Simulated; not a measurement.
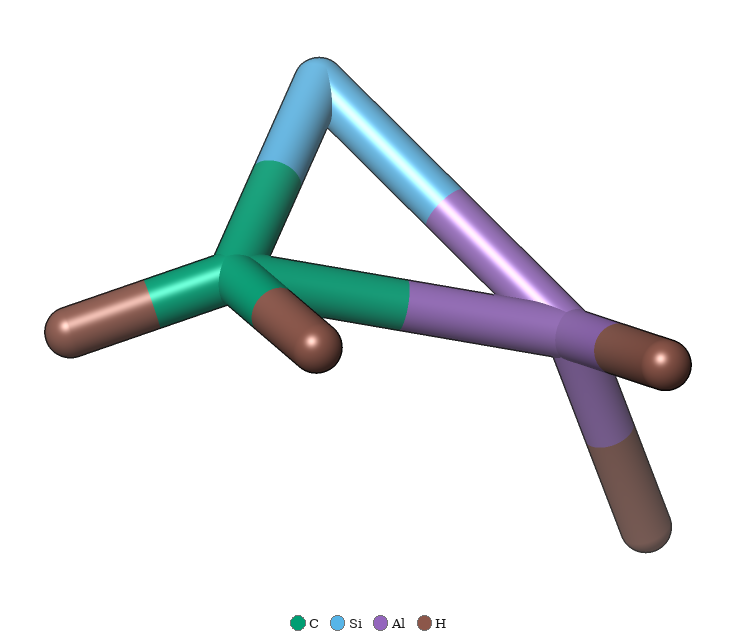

Charge −1, singlet. Computed geometry: PBE-D4/def2-SVPD optimisation. No frequency run is at hand to confirm it as a minimum. Level of theory: RKS PBE-D4/def2-SVPD.

Give the dispersion correction at this level.

−17.8 kJ/mol.

Run time: the run behind this (7 atoms in its input) took 26 s on 2 threads of Arm Neoverse V1. The host was shared, so the time is rough. The program was a development build.
